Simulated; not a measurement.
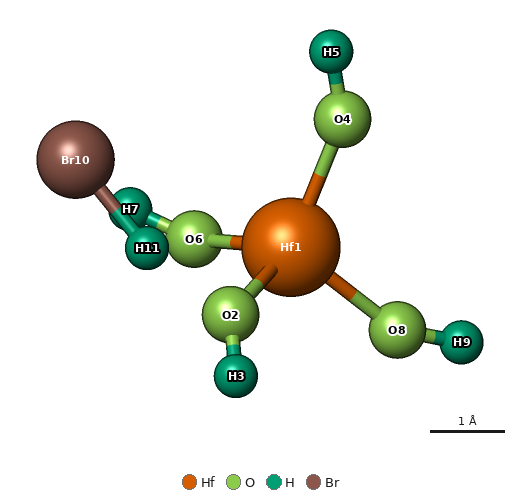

The starting structure (ball-and-stick view, seen at a tilt; atoms are numbered from 1 in the order of the input). Sticks mark near contacts.

Molecular dynamics of HfH$_{5}$BrO$_{4}$ (part 1 of 5)

The run: molecular dynamics of HfH$_{5}$BrO$_{4}$. Method and program: RKS PBE/def2-SVP.

It belongs to a series of runs on one base structure; here: dynamics from the highest image of the converged band. Figures and captions count atoms from 1; the log counts them from 0 in places.

## The input
```yaml
crystal:
  periodic: [false, false, false]
  atoms:
    - { symbol: Hf, position_ang: [-0.223317, -0.284941, 0.100571] }
    - { symbol: O, position_ang: [-0.02194, 0.168001, 2.076445] }
    - { symbol: H, position_ang: [-0.347872, -0.133436, 2.940494] }
    - { symbol: O, position_ang: [1.517145, -0.604126, -0.691238] }
    - { symbol: H, position_ang: [2.371123, -0.266404, -0.995723] }
    - { symbol: O, position_ang: [-1.203316, 1.13052, -0.810014] }
    - { symbol: H, position_ang: [-1.098895, 2.078135, -0.989902] }
    - { symbol: O, position_ang: [-1.29467, -1.894483, -0.024035] }
    - { symbol: H, position_ang: [-1.553562, -2.743948, -0.404863] }
    - { symbol: Br, position_ang: [1.454713, 2.675298, 1.422801] }
    - { symbol: H, position_ang: [0.722793, 1.449783, 2.018562] }
basis:
  gaussian: { orbitals: def2-SVP }
hamiltonian:
  xc: pbe
md:
  timestep: 0.5
  n_steps: 200
  ensemble: nve
  temperature: 100.0
  initial_velocities: maxwell_boltzmann
  seed: 11647
```

Run on 4 threads of Arm Neoverse V1, 24 GiB of memory available, shared host.

Launch command:
```bash
dft run input.yaml --threads 4 --pin off --max-ram 5120MiB --backend cpu --events-out ev --progress --plain --runs-dir out
```

## The program's output
```
Engine: dft, aarch64-unknown-linux-gnu
Functional definition: PBE
  parameter kappa = 0.804
  parameter beta = 0.06672455060314922
  exchange = pbe_x(kappa = kappa, mu = beta*pi^2/3)
  correlation = pbe_c(beta = beta)
1521 factors; their error is unknown
mean field evaluation 1: about -79574.2217 eV, gradient 1.1e2 eV
mean field evaluation 2: about -79410.5983 eV, gradient 2.9e2 eV
mean field evaluation 4: about -79595.2649 eV, gradient 2.7e1 eV
mean field evaluation 8: about -79596.6811 eV, gradient 3.3e-1 eV
mean field evaluation 16: about -79596.5629 eV, gradient 4.7e-3 eV
mean field -79596.56288551 eV, -2925.1197335544 hartree, gradient 2.0e-5 eV, S^2 0.000000; 0 other end points of the search recorded, 0 dependent functions left out
the calculation of the forces begins
reference -79596.56296505 eV, -2925.1197364773 hartree; 42, 42 occupied and 103, 103 virtual orbitals, 1521 factors
md step     0: t =     0.00 fs  T =   100.0 K  F+E_penalty+E_count = -79596.56288551 eV  E_kin = 0.116334 eV  conserved = -79596.44655151 eV  (31 SCF iters)
these checks for a lower state are left out or cut short: starts, cluster_reference, orbital_swaps, neighbouring_geometries, increment
1521 factors; their error is unknown
mean field -79596.56002677 eV, -2925.1196284976 hartree, gradient 7.8e-6 eV, S^2 0.000000; 0 other end points of the search recorded, 0 dependent functions left out
the calculation of the forces begins
reference -79596.56010630 eV, -2925.1196314204 hartree; 42, 42 occupied and 103, 103 virtual orbitals, 1521 factors
md step     1: t =     0.50 fs  T =    97.6 K  F+E_penalty+E_count = -79596.56002677 eV  E_kin = 0.113551 eV  conserved = -79596.44647554 eV  (32 SCF iters)
[... from here on the SCF iterations and repeated set-up lines of each step are left out, up to the last step ...]
md step     2: t =     1.00 fs  T =    91.6 K  F+E_penalty+E_count = -79596.55279994 eV  E_kin = 0.106531 eV  conserved = -79596.44626887 eV  (31 SCF iters)
md step     3: t =     1.50 fs  T =    84.6 K  F+E_penalty+E_count = -79596.54442603 eV  E_kin = 0.098391 eV  conserved = -79596.44603518 eV  (31 SCF iters)
md step     4: t =     2.00 fs  T =    79.6 K  F+E_penalty+E_count = -79596.53852474 eV  E_kin = 0.092627 eV  conserved = -79596.44589746 eV  (32 SCF iters)
md step     5: t =     2.50 fs  T =    78.5 K  F+E_penalty+E_count = -79596.53722430 eV  E_kin = 0.091295 eV  conserved = -79596.44592898 eV  (33 SCF iters)
md step     6: t =     3.00 fs  T =    80.7 K  F+E_penalty+E_count = -79596.54004412 eV  E_kin = 0.093936 eV  conserved = -79596.44610861 eV  (32 SCF iters)
md step     7: t =     3.50 fs  T =    84.1 K  F+E_penalty+E_count = -79596.54421154 eV  E_kin = 0.097875 eV  conserved = -79596.44633647 eV  (32 SCF iters)
md step     8: t =     4.00 fs  T =    85.7 K  F+E_penalty+E_count = -79596.54618910 eV  E_kin = 0.099695 eV  conserved = -79596.44649403 eV  (32 SCF iters)
md step     9: t =     4.50 fs  T =    83.4 K  F+E_penalty+E_count = -79596.54350604 eV  E_kin = 0.097000 eV  conserved = -79596.44650581 eV  (31 SCF iters)
md step    10: t =     5.00 fs  T =    77.0 K  F+E_penalty+E_count = -79596.53594851 eV  E_kin = 0.089580 eV  conserved = -79596.44636875 eV  (32 SCF iters)
md step    11: t =     5.50 fs  T =    68.3 K  F+E_penalty+E_count = -79596.52562330 eV  E_kin = 0.079475 eV  conserved = -79596.44614803 eV  (32 SCF iters)
md step    12: t =     6.00 fs  T =    60.2 K  F+E_penalty+E_count = -79596.51594506 eV  E_kin = 0.069997 eV  conserved = -79596.44594761 eV  (32 SCF iters)
md step    13: t =     6.50 fs  T =    55.1 K  F+E_penalty+E_count = -79596.51001612 eV  E_kin = 0.064152 eV  conserved = -79596.44586363 eV  (32 SCF iters)
md step    14: t =     7.00 fs  T =    54.3 K  F+E_penalty+E_count = -79596.50913475 eV  E_kin = 0.063198 eV  conserved = -79596.44593722 eV  (32 SCF iters)
md step    15: t =     7.50 fs  T =    56.8 K  F+E_penalty+E_count = -79596.51216254 eV  E_kin = 0.066031 eV  conserved = -79596.44613180 eV  (32 SCF iters)
md step    16: t =     8.00 fs  T =    59.9 K  F+E_penalty+E_count = -79596.51609237 eV  E_kin = 0.069741 eV  conserved = -79596.44635114 eV  (32 SCF iters)
md step    17: t =     8.50 fs  T =    61.1 K  F+E_penalty+E_count = -79596.51753954 eV  E_kin = 0.071052 eV  conserved = -79596.44648719 eV  (32 SCF iters)
md step    18: t =     9.00 fs  T =    58.4 K  F+E_penalty+E_count = -79596.51442089 eV  E_kin = 0.067950 eV  conserved = -79596.44647072 eV  (32 SCF iters)
md step    19: t =     9.50 fs  T =    52.2 K  F+E_penalty+E_count = -79596.50702523 eV  E_kin = 0.060720 eV  conserved = -79596.44630496 eV  (33 SCF iters)
md step    20: t =    10.00 fs  T =    44.6 K  F+E_penalty+E_count = -79596.49795018 eV  E_kin = 0.051881 eV  conserved = -79596.44606899 eV  (32 SCF iters)
md step    21: t =    10.50 fs  T =    38.7 K  F+E_penalty+E_count = -79596.49085983 eV  E_kin = 0.044975 eV  conserved = -79596.44588459 eV  (32 SCF iters)
md step    22: t =    11.00 fs  T =    36.7 K  F+E_penalty+E_count = -79596.48860139 eV  E_kin = 0.042749 eV  conserved = -79596.44585246 eV  (32 SCF iters)
md step    23: t =    11.50 fs  T =    39.3 K  F+E_penalty+E_count = -79596.49167100 eV  E_kin = 0.045681 eV  conserved = -79596.44599032 eV  (32 SCF iters)
md step    24: t =    12.00 fs  T =    44.5 K  F+E_penalty+E_count = -79596.49794233 eV  E_kin = 0.051720 eV  conserved = -79596.44622209 eV  (32 SCF iters)
md step    25: t =    12.50 fs  T =    49.3 K  F+E_penalty+E_count = -79596.50382739 eV  E_kin = 0.057403 eV  conserved = -79596.44642476 eV  (32 SCF iters)
md step    26: t =    13.00 fs  T =    51.3 K  F+E_penalty+E_count = -79596.50616764 eV  E_kin = 0.059670 eV  conserved = -79596.44649764 eV  (32 SCF iters)
md step    27: t =    13.50 fs  T =    49.3 K  F+E_penalty+E_count = -79596.50380341 eV  E_kin = 0.057394 eV  conserved = -79596.44640942 eV  (32 SCF iters)
md step    28: t =    14.00 fs  T =    44.6 K  F+E_penalty+E_count = -79596.49807868 eV  E_kin = 0.051873 eV  conserved = -79596.44620610 eV  (31 SCF iters)
md step    29: t =    14.50 fs  T =    39.7 K  F+E_penalty+E_count = -79596.49213219 eV  E_kin = 0.046145 eV  conserved = -79596.44598727 eV  (32 SCF iters)
md step    30: t =    15.00 fs  T =    37.4 K  F+E_penalty+E_count = -79596.48934936 eV  E_kin = 0.043489 eV  conserved = -79596.44585986 eV  (32 SCF iters)
md step    31: t =    15.50 fs  T =    39.4 K  F+E_penalty+E_count = -79596.49170188 eV  E_kin = 0.045815 eV  conserved = -79596.44588656 eV  (32 SCF iters)
md step    32: t =    16.00 fs  T =    45.3 K  F+E_penalty+E_count = -79596.49877650 eV  E_kin = 0.052723 eV  conserved = -79596.44605392 eV  (32 SCF iters)
md step    33: t =    16.50 fs  T =    53.0 K  F+E_penalty+E_count = -79596.50798134 eV  E_kin = 0.061701 eV  conserved = -79596.44628007 eV  (32 SCF iters)
md step    34: t =    17.00 fs  T =    59.6 K  F+E_penalty+E_count = -79596.51581307 eV  E_kin = 0.069356 eV  conserved = -79596.44645667 eV  (32 SCF iters)
md step    35: t =    17.50 fs  T =    62.8 K  F+E_penalty+E_count = -79596.51954233 eV  E_kin = 0.073043 eV  conserved = -79596.44649974 eV  (32 SCF iters)
md step    36: t =    18.00 fs  T =    62.0 K  F+E_penalty+E_count = -79596.51852211 eV  E_kin = 0.072135 eV  conserved = -79596.44638706 eV  (32 SCF iters)
md step    37: t =    18.50 fs  T =    58.8 K  F+E_penalty+E_count = -79596.51452286 eV  E_kin = 0.068351 eV  conserved = -79596.44617195 eV  (32 SCF iters)
md step    38: t =    19.00 fs  T =    55.8 K  F+E_penalty+E_count = -79596.51088906 eV  E_kin = 0.064925 eV  conserved = -79596.44596421 eV  (31 SCF iters)
md step    39: t =    19.50 fs  T =    55.8 K  F+E_penalty+E_count = -79596.51083094 eV  E_kin = 0.064953 eV  conserved = -79596.44587762 eV  (31 SCF iters)
md step    40: t =    20.00 fs  T =    59.9 K  F+E_penalty+E_count = -79596.51567872 eV  E_kin = 0.069715 eV  conserved = -79596.44596401 eV  (33 SCF iters)
md step    41: t =    20.50 fs  T =    67.0 K  F+E_penalty+E_count = -79596.52409625 eV  E_kin = 0.077917 eV  conserved = -79596.44617915 eV  (32 SCF iters)
md step    42: t =    21.00 fs  T =    74.2 K  F+E_penalty+E_count = -79596.53275890 eV  E_kin = 0.086350 eV  conserved = -79596.44640896 eV  (31 SCF iters)
md step    43: t =    21.50 fs  T =    78.7 K  F+E_penalty+E_count = -79596.53810162 eV  E_kin = 0.091565 eV  conserved = -79596.44653636 eV  (32 SCF iters)
md step    44: t =    22.00 fs  T =    78.8 K  F+E_penalty+E_count = -79596.53812753 eV  E_kin = 0.091625 eV  conserved = -79596.44650248 eV  (32 SCF iters)
md step    45: t =    22.50 fs  T =    74.8 K  F+E_penalty+E_count = -79596.53333919 eV  E_kin = 0.087010 eV  conserved = -79596.44632893 eV  (32 SCF iters)
md step    46: t =    23.00 fs  T =    69.0 K  F+E_penalty+E_count = -79596.52641310 eV  E_kin = 0.080310 eV  conserved = -79596.44610307 eV  (32 SCF iters)
md step    47: t =    23.50 fs  T =    64.4 K  F+E_penalty+E_count = -79596.52084267 eV  E_kin = 0.074907 eV  conserved = -79596.44593601 eV  (32 SCF iters)
md step    48: t =    24.00 fs  T =    63.0 K  F+E_penalty+E_count = -79596.51921604 eV  E_kin = 0.073308 eV  conserved = -79596.44590823 eV  (32 SCF iters)
md step    49: t =    24.50 fs  T =    65.3 K  F+E_penalty+E_count = -79596.52196719 eV  E_kin = 0.075937 eV  conserved = -79596.44602991 eV  (32 SCF iters)
md step    50: t =    25.00 fs  T =    69.6 K  F+E_penalty+E_count = -79596.52721337 eV  E_kin = 0.080976 eV  conserved = -79596.44623785 eV  (32 SCF iters)
md step    51: t =    25.50 fs  T =    73.3 K  F+E_penalty+E_count = -79596.53172919 eV  E_kin = 0.085299 eV  conserved = -79596.44642999 eV  (31 SCF iters)
md step    52: t =    26.00 fs  T =    73.9 K  F+E_penalty+E_count = -79596.53253377 eV  E_kin = 0.086019 eV  conserved = -79596.44651431 eV  (31 SCF iters)
md step    53: t =    26.50 fs  T =    70.4 K  F+E_penalty+E_count = -79596.52833001 eV  E_kin = 0.081882 eV  conserved = -79596.44644828 eV  (32 SCF iters)
md step    54: t =    27.00 fs  T =    63.5 K  F+E_penalty+E_count = -79596.52016631 eV  E_kin = 0.073908 eV  conserved = -79596.44625804 eV  (32 SCF iters)
md step    55: t =    27.50 fs  T =    55.9 K  F+E_penalty+E_count = -79596.51101383 eV  E_kin = 0.064981 eV  conserved = -79596.44603264 eV  (31 SCF iters)
md step    56: t =    28.00 fs  T =    50.3 K  F+E_penalty+E_count = -79596.50436824 eV  E_kin = 0.058481 eV  conserved = -79596.44588721 eV  (31 SCF iters)
md step    57: t =    28.50 fs  T =    48.6 K  F+E_penalty+E_count = -79596.50247206 eV  E_kin = 0.056570 eV  conserved = -79596.44590198 eV  (32 SCF iters)
md step    58: t =    29.00 fs  T =    50.7 K  F+E_penalty+E_count = -79596.50509398 eV  E_kin = 0.059023 eV  conserved = -79596.44607141 eV  (33 SCF iters)
md step    59: t =    29.50 fs  T =    54.4 K  F+E_penalty+E_count = -79596.50962090 eV  E_kin = 0.063317 eV  conserved = -79596.44630412 eV  (32 SCF iters)
md step    60: t =    30.00 fs  T =    56.7 K  F+E_penalty+E_count = -79596.51245791 eV  E_kin = 0.065982 eV  conserved = -79596.44647623 eV  (32 SCF iters)
md step    61: t =    30.50 fs  T =    55.4 K  F+E_penalty+E_count = -79596.51092898 eV  E_kin = 0.064427 eV  conserved = -79596.44650150 eV  (33 SCF iters)
md step    62: t =    31.00 fs  T =    50.1 K  F+E_penalty+E_count = -79596.50462443 eV  E_kin = 0.058253 eV  conserved = -79596.44637106 eV  (31 SCF iters)
md step    63: t =    31.50 fs  T =    42.5 K  F+E_penalty+E_count = -79596.49554857 eV  E_kin = 0.049395 eV  conserved = -79596.44615320 eV  (32 SCF iters)
md step    64: t =    32.00 fs  T =    35.3 K  F+E_penalty+E_count = -79596.48706539 eV  E_kin = 0.041108 eV  conserved = -79596.44595781 eV  (32 SCF iters)
md step    65: t =    32.50 fs  T =    31.2 K  F+E_penalty+E_count = -79596.48220181 eV  E_kin = 0.036321 eV  conserved = -79596.44588049 eV  (31 SCF iters)
md step    66: t =    33.00 fs  T =    31.1 K  F+E_penalty+E_count = -79596.48216273 eV  E_kin = 0.036207 eV  conserved = -79596.44595552 eV  (32 SCF iters)
md step    67: t =    33.50 fs  T =    34.1 K  F+E_penalty+E_count = -79596.48579420 eV  E_kin = 0.039653 eV  conserved = -79596.44614085 eV  (32 SCF iters)
md step    68: t =    34.00 fs  T =    37.7 K  F+E_penalty+E_count = -79596.49022520 eV  E_kin = 0.043881 eV  conserved = -79596.44634399 eV  (32 SCF iters)
md step    69: t =    34.50 fs  T =    39.4 K  F+E_penalty+E_count = -79596.49230179 eV  E_kin = 0.045833 eV  conserved = -79596.44646857 eV  (31 SCF iters)
md step    70: t =    35.00 fs  T =    37.5 K  F+E_penalty+E_count = -79596.49009612 eV  E_kin = 0.043641 eV  conserved = -79596.44645540 eV  (32 SCF iters)
md step    71: t =    35.50 fs  T =    32.3 K  F+E_penalty+E_count = -79596.48383547 eV  E_kin = 0.037530 eV  conserved = -79596.44630586 eV  (32 SCF iters)
md step    72: t =    36.00 fs  T =    25.6 K  F+E_penalty+E_count = -79596.47587002 eV  E_kin = 0.029785 eV  conserved = -79596.44608518 eV  (32 SCF iters)
md step    73: t =    36.50 fs  T =    20.4 K  F+E_penalty+E_count = -79596.46963709 eV  E_kin = 0.023737 eV  conserved = -79596.44590048 eV  (32 SCF iters)
md step    74: t =    37.00 fs  T =    19.0 K  F+E_penalty+E_count = -79596.46799343 eV  E_kin = 0.022143 eV  conserved = -79596.44585033 eV  (31 SCF iters)
md step    75: t =    37.50 fs  T =    22.1 K  F+E_penalty+E_count = -79596.47170690 eV  E_kin = 0.025741 eV  conserved = -79596.44596623 eV  (32 SCF iters)
md step    76: t =    38.00 fs  T =    28.2 K  F+E_penalty+E_count = -79596.47898766 eV  E_kin = 0.032800 eV  conserved = -79596.44618775 eV  (31 SCF iters)
md step    77: t =    38.50 fs  T =    34.4 K  F+E_penalty+E_count = -79596.48641843 eV  E_kin = 0.040023 eV  conserved = -79596.44639589 eV  (32 SCF iters)
md step    78: t =    39.00 fs  T =    38.1 K  F+E_penalty+E_count = -79596.49077770 eV  E_kin = 0.044295 eV  conserved = -79596.44648241 eV  (32 SCF iters)
md step    79: t =    39.50 fs  T =    38.1 K  F+E_penalty+E_count = -79596.49070889 eV  E_kin = 0.044301 eV  conserved = -79596.44640756 eV  (32 SCF iters)
md step    80: t =    40.00 fs  T =    35.4 K  F+E_penalty+E_count = -79596.48734514 eV  E_kin = 0.041129 eV  conserved = -79596.44621608 eV  (32 SCF iters)
md step    81: t =    40.50 fs  T =    32.3 K  F+E_penalty+E_count = -79596.48362839 eV  E_kin = 0.037618 eV  conserved = -79596.44601021 eV  (32 SCF iters)
md step    82: t =    41.00 fs  T =    31.7 K  F+E_penalty+E_count = -79596.48273358 eV  E_kin = 0.036838 eV  conserved = -79596.44589582 eV  (33 SCF iters)
md step    83: t =    41.50 fs  T =    34.8 K  F+E_penalty+E_count = -79596.48643100 eV  E_kin = 0.040503 eV  conserved = -79596.44592829 eV  (32 SCF iters)
md step    84: t =    42.00 fs  T =    41.4 K  F+E_penalty+E_count = -79596.49422342 eV  E_kin = 0.048136 eV  conserved = -79596.44608701 eV  (31 SCF iters)
md step    85: t =    42.50 fs  T =    49.3 K  F+E_penalty+E_count = -79596.50365089 eV  E_kin = 0.057358 eV  conserved = -79596.44629248 eV  (31 SCF iters)
md step    86: t =    43.00 fs  T =    55.9 K  F+E_penalty+E_count = -79596.51151712 eV  E_kin = 0.065068 eV  conserved = -79596.44644930 eV  (32 SCF iters)
md step    87: t =    43.50 fs  T =    59.2 K  F+E_penalty+E_count = -79596.51537953 eV  E_kin = 0.068891 eV  conserved = -79596.44648827 eV  (32 SCF iters)
md step    88: t =    44.00 fs  T =    58.7 K  F+E_penalty+E_count = -79596.51464044 eV  E_kin = 0.068249 eV  conserved = -79596.44639171 eV  (32 SCF iters)
md step    89: t =    44.50 fs  T =    55.6 K  F+E_penalty+E_count = -79596.51082487 eV  E_kin = 0.064624 eV  conserved = -79596.44620054 eV  (32 SCF iters)
md step    90: t =    45.00 fs  T =    52.4 K  F+E_penalty+E_count = -79596.50692207 eV  E_kin = 0.060918 eV  conserved = -79596.44600418 eV  (32 SCF iters)
md step    91: t =    45.50 fs  T =    51.6 K  F+E_penalty+E_count = -79596.50598153 eV  E_kin = 0.060078 eV  conserved = -79596.44590379 eV  (32 SCF iters)
md step    92: t =    46.00 fs  T =    54.7 K  F+E_penalty+E_count = -79596.50954667 eV  E_kin = 0.063587 eV  conserved = -79596.44595929 eV  (32 SCF iters)
md step    93: t =    46.50 fs  T =    60.7 K  F+E_penalty+E_count = -79596.51675582 eV  E_kin = 0.070610 eV  conserved = -79596.44614624 eV  (32 SCF iters)
md step    94: t =    47.00 fs  T =    67.4 K  F+E_penalty+E_count = -79596.52472413 eV  E_kin = 0.078359 eV  conserved = -79596.44636515 eV  (31 SCF iters)
md step    95: t =    47.50 fs  T =    71.8 K  F+E_penalty+E_count = -79596.53006784 eV  E_kin = 0.083569 eV  conserved = -79596.44649908 eV  (32 SCF iters)
md step    96: t =    48.00 fs  T =    72.4 K  F+E_penalty+E_count = -79596.53070401 eV  E_kin = 0.084225 eV  conserved = -79596.44647932 eV  (32 SCF iters)
md step    97: t =    48.50 fs  T =    69.3 K  F+E_penalty+E_count = -79596.52691216 eV  E_kin = 0.080591 eV  conserved = -79596.44632100 eV  (32 SCF iters)
md step    98: t =    49.00 fs  T =    64.5 K  F+E_penalty+E_count = -79596.52111412 eV  E_kin = 0.075004 eV  conserved = -79596.44611004 eV  (32 SCF iters)
md step    99: t =    49.50 fs  T =    60.7 K  F+E_penalty+E_count = -79596.51655394 eV  E_kin = 0.070598 eV  conserved = -79596.44595606 eV  (31 SCF iters)
md step   100: t =    50.00 fs  T =    59.9 K  F+E_penalty+E_count = -79596.51561153 eV  E_kin = 0.069678 eV  conserved = -79596.44593370 eV  (31 SCF iters)
md step   101: t =    50.50 fs  T =    62.4 K  F+E_penalty+E_count = -79596.51864318 eV  E_kin = 0.072597 eV  conserved = -79596.44604652 eV  (32 SCF iters)
md step   102: t =    51.00 fs  T =    66.8 K  F+E_penalty+E_count = -79596.52390660 eV  E_kin = 0.077673 eV  conserved = -79596.44623370 eV  (32 SCF iters)
md step   103: t =    51.50 fs  T =    70.6 K  F+E_penalty+E_count = -79596.52849835 eV  E_kin = 0.082093 eV  conserved = -79596.44640569 eV  (33 SCF iters)
md step   104: t =    52.00 fs  T =    71.6 K  F+E_penalty+E_count = -79596.52974654 eV  E_kin = 0.083260 eV  conserved = -79596.44648665 eV  (32 SCF iters)
md step   105: t =    52.50 fs  T =    68.7 K  F+E_penalty+E_count = -79596.52640196 eV  E_kin = 0.079960 eV  conserved = -79596.44644240 eV  (31 SCF iters)
md step   106: t =    53.00 fs  T =    62.7 K  F+E_penalty+E_count = -79596.51918220 eV  E_kin = 0.072892 eV  conserved = -79596.44628991 eV  (32 SCF iters)
md step   107: t =    53.50 fs  T =    55.4 K  F+E_penalty+E_count = -79596.51049317 eV  E_kin = 0.064399 eV  conserved = -79596.44609443 eV  (32 SCF iters)
md step   108: t =    54.00 fs  T =    49.4 K  F+E_penalty+E_count = -79596.50338570 eV  E_kin = 0.057436 eV  conserved = -79596.44594989 eV  (32 SCF iters)
md step   109: t =    54.50 fs  T =    46.6 K  F+E_penalty+E_count = -79596.50009620 eV  E_kin = 0.054162 eV  conserved = -79596.44593432 eV  (32 SCF iters)
md step   110: t =    55.00 fs  T =    47.1 K  F+E_penalty+E_count = -79596.50085460 eV  E_kin = 0.054793 eV  conserved = -79596.44606200 eV  (32 SCF iters)
md step   111: t =    55.50 fs  T =    49.4 K  F+E_penalty+E_count = -79596.50368480 eV  E_kin = 0.057419 eV  conserved = -79596.44626562 eV  (32 SCF iters)
```

The PBE/def2-SVP dynamics run behind this (11 atoms in its input) needed 7.1 min of wall time on 4 threads of Arm Neoverse V1. The machine was shared, and the program was a development build.
